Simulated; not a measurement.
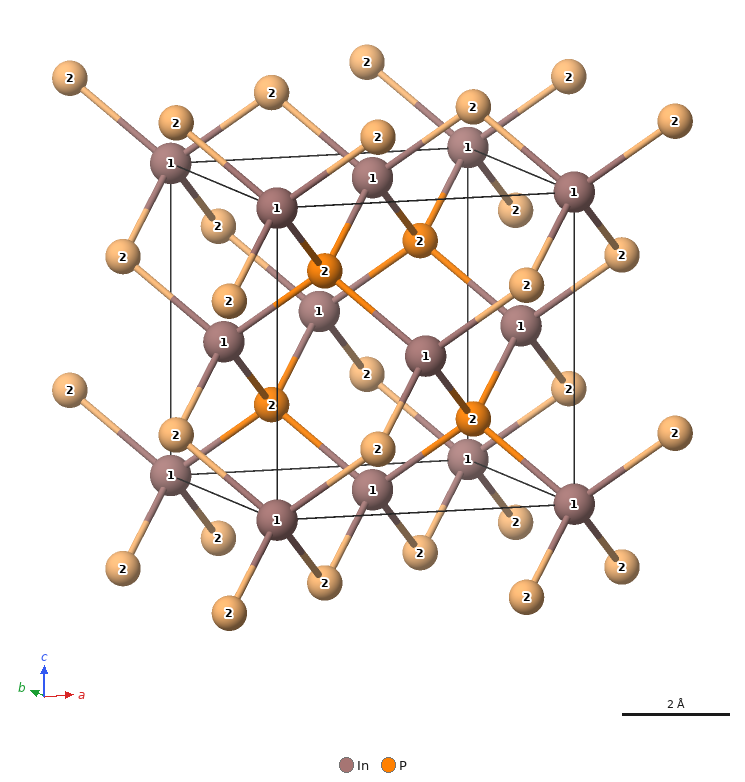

**Figure 1.** The structure as given in the input (ball-and-stick view of the cell 4 times as large as that of the calculation, set on its symmetry axes, seen slightly off an axis; neighbours outside the cell are drawn fainter; atoms are numbered from 1 in the order of the input).

## InP: single-point calculation

The run: single-point calculation of InP (2 atoms in the cell). Method and program: DFT, PBE, plane waves, PAW.

The structure was built on a prototype by a generator. The geometry comes from this level: r2SCAN.

The input
```yaml
crystal:
  lattice:
    - [0.0, 2.953787637, 2.953787637]
    - [2.953787637, 0.0, 2.953787637]
    - [2.953787637, 2.953787637, 0.0]
  atoms:
    - { symbol: In, position: [0.0, 0.0, 0.0] }
    - { symbol: P, position: [0.25, 0.25, 0.25] }
kpoints:
  mp_grid: { grid: [0, 4, 4] }
hamiltonian:
  xc: pbe
scf:
  occupations: { method: fixed }
  n_extra_bands: 4
output:
  forces: true
  stress: true
  eigenvalues: true
```

Hardware: 4 threads of Arm Neoverse N1, 98 GiB of memory available, shared host.

Launch command:
```bash
dft run input.yaml --threads 4 --pin off --max-ram 3686MiB --backend cpu --events-out ev --progress --plain --runs-dir out
```

The program's output
```
Error: invalid value for `kpoints.mp_grid.grid`: each dimension must be in 1..=255
```

What the run reported

```tsv
quantity	value
outcome	refused by the program
space group (tolerance 0.01 Å)	F-43m (216)
```

Some settings of this run were drawn to be unusual or wrong. The program refused the input: “invalid value for `kpoints.mp_grid.grid`: each dimension must be in 1..=255”

The run behind this (2 atoms in its input) lasted 0.08 s of wall time on 4 threads of Arm Neoverse N1. The machine was shared, and the program was a development build.
